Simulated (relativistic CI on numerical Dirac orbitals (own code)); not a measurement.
# Sb⁺: one ion under different settings

How much do the settings matter for Sb⁺? One ion, several inputs.

Method: Dirac-Coulomb-Breit CI, KLI orbitals optimised for each configuration, model QED (radiative potential, 1s self-energy scaled to tabulated hydrogen-like ionisation energies), numerical settings as typed. Code: relativistic CI on numerical Dirac orbitals (own code) version 3.

## Step 1: The atom as given

```
ion            : Sb⁺ (Sb II)
nuclear charge : 51
electrons      : 50
isotope        : A = 121
```

## Step 2: The usual input

Settings, as recorded:

```ini
atom Sb  Z=51  charge=1  electrons=50
nucleus A=121  rms_radius_fm=4.6802
hamiltonian dirac-coulomb  breit=on  qed=on  c_scale=1
orbitals kli  potential=per-configuration
slater_scale 1
correlation none
mixing on
grid step=0.0125 r_max=100.6
scf mixing=0.4 start=green max_iterations=150 tolerance=2e-08 node_fill=0.05
configurations
  [Kr] 4d10 5s2 5p2
  [Kr] 4d10 5s 5p3
  [Kr] 4d10 5s2 5p 5d
end
```

On the command line:

```bash
python run_levels.py task.json out
```

One command runs all members of the session, one after another, from task.json.

The program writes no log. Results of the run, from its result record (rounded, main fields):

```text
{
  "status": "converged",
  "levels [i, E_cm, J2, conf, term, w_term, w_jj]": [
    [0, 0, 0, "5s2 5p2", "3P", 0.9671, 0.8238],
    [1, 2789.9837, 2, "5s2 5p2", "3P", 1, 1],
    [2, 5743.597, 4, "5s2 5p2", "3P", 0.9068, 0.6385],
    [3, 14891.341, 4, "5s2 5p2", "1D", 0.9068, 0.6385],
    [4, 29053.97, 0, "5s2 5p2", "1S", 0.9671, 0.8238],
    [5, 38241.395, 4, "5s 5p3", "5S*", 0.9899, 0.5389],
    [6, 60288.511, 2, "5s 5p3", "3D*", 0.6715, 0.2997],
    [7, 60496.609, 4, "5s 5p3", "3D*", 0.6497, 0.4465],
    [8, 61917.666, 6, "5s 5p3", "3D*", 0.7079, 0.7079],
    [9, 69141.655, 4, "5s2 5p 5d", "1D*", 0.5035, 0.4722],
    [10, 71816.9, 0, "5s 5p3", "3P*", 0.6467, 0.6467],
    [11, 71946.186, 2, "5s 5p3", "3P*", 0.5895, 0.4145],
    [12, 72846.609, 4, "5s 5p3", "3P*", 0.3166, 0.2904],
    [13, 74919.145, 4, "5s2 5p 5d", "3F*", 0.5919, 0.3997],
    "... 13 more rows left out ..."
  ],
  "total_energy [Ha]": -6472.367466,
  "n_levels_all": 27,
  "overlap": 5.84527e-12,
  "scf_iterations": [11, 11, 12],
  "orbital_energies [Ha]": {"1s": -1112.27, "2s": -169.605, "2p1/2": -158.64, "2p3/2": -149.413, "3s": -33.7129, "3p1/2": -29.2438, "3p3/2": -27.5349, "3d3/2": -19.6668, "3d5/2": -19.3123, "4s": -5.90115, "4p1/2": -4.39342, "4p3/2": -4.08312, "4d3/2": -1.70051, "4d5/2": -1.6556, "5s": -0.881722, "5p1/2": -0.589083, "5p3/2": -0.563546},
  "configurations [conf, odd, states, E_av_Ha, breit_Ha, qed_Ha]": [
    ["5s2 5p2", 0, 15, -6480.214885, 4.733, 3.157],
    ["5s 5p3", 1, 40, -6479.897135, 4.733, 3.156],
    ["5s2 5p 5d", 1, 60, -6479.883445, 4.733, 3.157]
  ],
  "scf_steps of the first configuration [iteration, E_Ha, residual, outer_eigenvalue_Ha]": [
    [1, -6473.086728, 1.36, -0.7458],
    [2, -6479.489274, 0.49, -0.5776],
    [3, -6480.147491, 0.158, -0.551],
    [4, -6480.215079, 0.0261, -0.5666],
    [5, -6480.215049, 0.00941, -0.5634],
    [6, -6480.214503, 0.00426, -0.5622],
    [7, -6480.214927, 0.000557, -0.5637],
    [8, -6480.214893, 0.000141, -0.5636],
    [9, -6480.214886, 4.97e-06, -0.5635],
    [10, -6480.214885, 2.85e-07, -0.5635],
    [11, -6480.214885, 9.39e-09, -0.5635]
  ]
}
```

Wall time 0.28 s (1 thread of Neoverse-V1, shared host).

## Step 3: Start potential bare

Settings: those of step 2 with these lines changed.

```diff
@@ -8,3 +8,3 @@
 grid step=0.0125 r_max=100.6
-scf mixing=0.4 start=green max_iterations=150 tolerance=2e-08 node_fill=0.05
+scf mixing=0.4 start=bare max_iterations=150 tolerance=2e-08 node_fill=0.05
 configurations
```

From the record:

```text
{
  "status": "converged",
  "levels [i, E_cm, J2, conf, term, w_term]": [
    [0, 0, 0, "5s2 5p2", "3P", 0.9671],
    [1, 2789.9837, 2, "5s2 5p2", "3P", 1],
    [2, 5743.597, 4, "5s2 5p2", "3P", 0.9068],
    [3, 14891.341, 4, "5s2 5p2", "1D", 0.9068],
    [4, 29053.97, 0, "5s2 5p2", "1S", 0.9671],
    [5, 38241.396, 4, "5s 5p3", "5S*", 0.9899],
    [6, 60288.512, 2, "5s 5p3", "3D*", 0.6715],
    [7, 60496.609, 4, "5s 5p3", "3D*", 0.6497],
    "... 19 more rows left out ..."
  ],
  "total_energy [Ha]": -6472.367466,
  "n_levels_all": 27,
  "overlap": 5.84429e-12,
  "scf_iterations": [17, 16, 17],
  "orbital_energies [Ha]": {"1s": -1112.27, "2s": -169.605, "2p1/2": -158.64, "2p3/2": -149.413, "3s": -33.7129, "3p1/2": -29.2438, "3p3/2": -27.5349, "3d3/2": -19.6668, "3d5/2": -19.3123, "4s": -5.90115, "4p1/2": -4.39342, "4p3/2": -4.08312, "4d3/2": -1.70051, "4d5/2": -1.6556, "5s": -0.881722, "5p1/2": -0.589083, "5p3/2": -0.563546},
  "configurations [conf, odd, states, E_av_Ha, breit_Ha, qed_Ha]": [
    ["5s2 5p2", 0, 15, -6480.214885, 4.733, 3.157],
    ["5s 5p3", 1, 40, -6479.897135, 4.733, 3.156],
    ["5s2 5p 5d", 1, 60, -6479.883445, 4.733, 3.157]
  ],
  "scf_steps of the first configuration [iteration, E_Ha, residual, outer_eigenvalue_Ha]": [
    [1, -5727.634938, 13.7, -52.53],
    [2, -6245.997246, 8.55, -24.16],
    [3, -6371.243477, 8.12, -0.8405],
    [4, -6422.30345, 5.08, -1.146],
    [5, -6468.177434, 1.82, -0.203],
    [6, -6479.708723, 0.363, -0.4776],
    [7, -6479.651708, 0.379, -0.4678],
    [8, -6480.202206, 0.0408, -0.5698],
    [9, -6480.211415, 0.0189, -0.5636],
    [10, -6480.214802, 0.000612, -0.5643],
    [11, -6480.214785, 0.000465, -0.5641],
    [12, -6480.214896, 0.000138, -0.5636],
    [13, -6480.214878, 7.57e-05, -0.5635],
    [14, -6480.214886, 8.77e-06, -0.5635],
    [15, -6480.214885, 9.05e-07, -0.5635],
    [16, -6480.214885, 1.02e-07, -0.5635],
    [17, -6480.214885, 8.83e-10, -0.5635]
  ]
}
```

It took 0.37 s on 1 thread of Neoverse-V1, shared host.

## Step 4: Breit term off

Settings, as recorded:

```ini
atom Sb  Z=51  charge=1  electrons=50
nucleus A=121  rms_radius_fm=4.6802
hamiltonian dirac-coulomb  breit=off  qed=on  c_scale=1
orbitals kli  potential=per-configuration
slater_scale 1
correlation none
mixing on
grid step=0.0125 r_max=100.6
scf mixing=0.4 start=green max_iterations=150 tolerance=2e-08 node_fill=0.05
configurations
  [Kr] 4d10 5s2 5p2
  [Kr] 4d10 5s 5p3
  [Kr] 4d10 5s2 5p 5d
end
```

From the record:

```text
{
  "status": "converged",
  "levels [i, E_cm, J2, conf, term, w_term]": [
    [0, 0, 0, "5s2 5p2", "3P", 0.9663],
    [1, 2848.9964, 2, "5s2 5p2", "3P", 1],
    [2, 5836.2482, 4, "5s2 5p2", "3P", 0.904],
    [3, 15009.076, 4, "5s2 5p2", "1D", 0.904],
    [4, 29171.007, 0, "5s2 5p2", "1S", 0.9663],
    [5, 38325.607, 4, "5s 5p3", "5S*", 0.9896],
    [6, 60378.779, 2, "5s 5p3", "3D*", 0.6715],
    [7, 60587.535, 4, "5s 5p3", "3D*", 0.6492],
    "... 19 more rows left out ..."
  ],
  "total_energy [Ha]": -6477.1009569,
  "n_levels_all": 27,
  "overlap": 5.84527e-12,
  "scf_iterations": [11, 11, 12],
  "orbital_energies [Ha]": {"1s": -1112.27, "2s": -169.605, "2p1/2": -158.64, "2p3/2": -149.413, "3s": -33.7129, "3p1/2": -29.2438, "3p3/2": -27.5349, "3d3/2": -19.6668, "3d5/2": -19.3123, "4s": -5.90115, "4p1/2": -4.39342, "4p3/2": -4.08312, "4d3/2": -1.70051, "4d5/2": -1.6556, "5s": -0.881722, "5p1/2": -0.589083, "5p3/2": -0.563546},
  "configurations [conf, odd, states, E_av_Ha, breit_Ha, qed_Ha]": [
    ["5s2 5p2", 0, 15, -6480.214885, 0, 3.157],
    ["5s 5p3", 1, 40, -6479.897135, 0, 3.156],
    ["5s2 5p 5d", 1, 60, -6479.883445, 0, 3.157]
  ],
  "scf_steps of the first configuration [iteration, E_Ha, residual, outer_eigenvalue_Ha]": [
    [1, -6473.086728, 1.36, -0.7458],
    [2, -6479.489274, 0.49, -0.5776],
    [3, -6480.147491, 0.158, -0.551],
    [4, -6480.215079, 0.0261, -0.5666],
    [5, -6480.215049, 0.00941, -0.5634],
    [6, -6480.214503, 0.00426, -0.5622],
    [7, -6480.214927, 0.000557, -0.5637],
    [8, -6480.214893, 0.000141, -0.5636],
    [9, -6480.214886, 4.97e-06, -0.5635],
    [10, -6480.214885, 2.85e-07, -0.5635],
    [11, -6480.214885, 9.39e-09, -0.5635]
  ]
}
```

Run time: 0.25 s. Hardware: 1 thread of Neoverse-V1, shared host.

## Step 5: Grid step 0.03

Settings, as recorded:

```ini
atom Sb  Z=51  charge=1  electrons=50
nucleus A=121  rms_radius_fm=4.6802
hamiltonian dirac-coulomb  breit=on  qed=on  c_scale=1
orbitals kli  potential=per-configuration
slater_scale 1
correlation none
mixing on
grid step=0.03 r_max=100.6
scf mixing=0.4 start=green max_iterations=150 tolerance=2e-08 node_fill=0.05
configurations
  [Kr] 4d10 5s2 5p2
  [Kr] 4d10 5s 5p3
  [Kr] 4d10 5s2 5p 5d
end
```

From the record:

```text
{
  "status": "converged",
  "levels [i, E_cm, J2, conf, term, w_term]": [
    [0, 0, 0, "5s2 5p2", "3P", 0.9671],
    [1, 2789.981, 2, "5s2 5p2", "3P", 1],
    [2, 5743.5924, 4, "5s2 5p2", "3P", 0.9068],
    [3, 14891.333, 4, "5s2 5p2", "1D", 0.9068],
    [4, 29053.96, 0, "5s2 5p2", "1S", 0.9671],
    [5, 38241.381, 4, "5s 5p3", "5S*", 0.9899],
    [6, 60288.493, 2, "5s 5p3", "3D*", 0.6715],
    [7, 60496.591, 4, "5s 5p3", "3D*", 0.6497],
    "... 19 more rows left out ..."
  ],
  "total_energy [Ha]": -6472.3671393,
  "n_levels_all": 27,
  "overlap": 2.87923e-09,
  "scf_iterations": [11, 12, 12],
  "orbital_energies [Ha]": {"1s": -1112.27, "2s": -169.605, "2p1/2": -158.64, "2p3/2": -149.413, "3s": -33.7129, "3p1/2": -29.2438, "3p3/2": -27.5349, "3d3/2": -19.6668, "3d5/2": -19.3123, "4s": -5.90114, "4p1/2": -4.39342, "4p3/2": -4.08311, "4d3/2": -1.70051, "4d5/2": -1.6556, "5s": -0.881721, "5p1/2": -0.589082, "5p3/2": -0.563545},
  "configurations [conf, odd, states, E_av_Ha, breit_Ha, qed_Ha]": [
    ["5s2 5p2", 0, 15, -6480.214556, 4.733, 3.157],
    ["5s 5p3", 1, 40, -6479.896805, 4.733, 3.156],
    ["5s2 5p 5d", 1, 60, -6479.883115, 4.733, 3.157]
  ],
  "scf_steps of the first configuration [iteration, E_Ha, residual, outer_eigenvalue_Ha]": [
    [1, -6473.086402, 1.36, -0.7458],
    [2, -6479.488944, 0.49, -0.5776],
    [3, -6480.147161, 0.158, -0.551],
    [4, -6480.21475, 0.0261, -0.5666],
    [5, -6480.214719, 0.00941, -0.5634],
    [6, -6480.214173, 0.00426, -0.5622],
    [7, -6480.214598, 0.000562, -0.5637],
    [8, -6480.214562, 0.000127, -0.5636],
    [9, -6480.214556, 5.69e-06, -0.5635],
    [10, -6480.214556, 4.48e-07, -0.5635],
    [11, -6480.214556, 9.39e-09, -0.5635]
  ]
}
```

Wall time 0.13 s (1 thread of Neoverse-V1, shared host).

## Step 6: Node fill 5

Settings: those of step 5 with these lines changed.

```diff
@@ -7,4 +7,4 @@
 mixing on
-grid step=0.03 r_max=100.6
-scf mixing=0.4 start=green max_iterations=150 tolerance=2e-08 node_fill=0.05
+grid step=0.0125 r_max=100.6
+scf mixing=0.4 start=green max_iterations=68 tolerance=2e-08 node_fill=5
 configurations
```

From the record:

```text
{
  "status": "converged",
  "levels [i, E_cm, J2, conf, term, w_term]": [
    [0, 0, 0, "5s2 5p2", "3P", 0.948],
    [1, 3731.4658, 2, "5s2 5p2", "3P", 1],
    [2, 6954.9071, 4, "5s2 5p2", "3P", 0.8425],
    [3, 15849.854, 4, "5s2 5p2", "1D", 0.8425],
    [4, 28585.744, 0, "5s2 5p2", "1S", 0.948],
    [5, 42540.685, 4, "5s 5p3", "5S*", 0.9815],
    [6, 62373.878, 2, "5s 5p3", "3D*", 0.6316],
    [7, 62543.831, 4, "5s 5p3", "3D*", 0.5953],
    "... 19 more rows left out ..."
  ],
  "total_energy [Ha]": -6471.7517451,
  "n_levels_all": 27,
  "overlap": 3.72952e-12,
  "scf_iterations": [12, 12, 13],
  "orbital_energies [Ha]": {"1s": -1105.42, "2s": -166.668, "2p1/2": -155.274, "2p3/2": -146.195, "3s": -32.4252, "3p1/2": -27.8924, "3p3/2": -26.2354, "3d3/2": -18.3471, "3d5/2": -18.0098, "4s": -5.4921, "4p1/2": -4.00022, "4p3/2": -3.70663, "4d3/2": -1.39398, "4d5/2": -1.35376, "5s": -0.748152, "5p1/2": -0.487655, "5p3/2": -0.468083},
  "configurations [conf, odd, states, E_av_Ha, breit_Ha, qed_Ha]": [
    ["5s2 5p2", 0, 15, -6479.51386, 4.663, 3.146],
    ["5s 5p3", 1, 40, -6479.196323, 4.663, 3.145],
    ["5s2 5p 5d", 1, 60, -6479.189802, 4.663, 3.146]
  ],
  "scf_steps of the first configuration [iteration, E_Ha, residual, outer_eigenvalue_Ha]": [
    [1, -6473.086728, 1.82, -0.7458],
    [2, -6479.914436, 0.612, -0.5142],
    [3, -6479.574778, 0.2, -0.4697],
    [4, -6479.587978, 0.045, -0.4731],
    [5, -6479.536062, 0.018, -0.4695],
    [6, -6479.504082, 0.00586, -0.4665],
    [7, -6479.514831, 0.000414, -0.4681],
    [8, -6479.514258, 0.000242, -0.4681],
    [9, -6479.513877, 1.23e-05, -0.4681],
    [10, -6479.513864, 1.3e-06, -0.4681],
    [11, -6479.51386, 4.97e-08, -0.4681],
    [12, -6479.51386, 1.34e-08, -0.4681]
  ]
}
```

It took 0.28 s on 1 thread of Neoverse-V1, shared host.

A bad setting: its result is shown only for the comparison.

## Step 7: The runs side by side

| setting | total energy less usual (Ha) | largest shift of a level among the lowest eight of both runs, same label and place (cm⁻¹) | SCF iterations | time | lowest level | kind of change |
| --- | --- | --- | --- | --- | --- | --- |
| usual | 0 | 0 | 34 | 0.28 s | 5p2 3P0 | - |
| start potential bare | 0 | 0 | 50 | 0.37 s | 5p2 3P0 | numerical |
| Breit term off | -4.73 | 118 | 34 | 0.25 s | 5p2 3P0 | model term |
| grid step 0.03 | 0.000327 | 0.0185 | 35 | 0.13 s | 5p2 3P0 | numerical |
| node fill 5 | 0.616 | 4300 | 37 | 0.28 s | 5p2 3P0 | unsound |

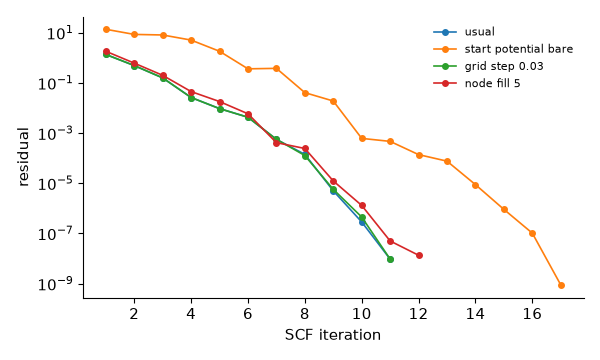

Residual of the first configuration's SCF.

## Step 8: What came out

```
                    quantity          value
lowest level, usual settings        5p2 3P0
                total energy  -6472.3675 Ha
            first excitation    2790.0 cm⁻¹
```

**Reading.** Among the runs whose levels can be followed, they move most under «node fill 5» (unsound), by up to 4300 cm⁻¹. No visible change in the result comes from «start potential bare». Only the listed configurations are in the model. In a near-neutral ion this small CI can misplace whole configurations by 10,000 cm⁻¹ or more.
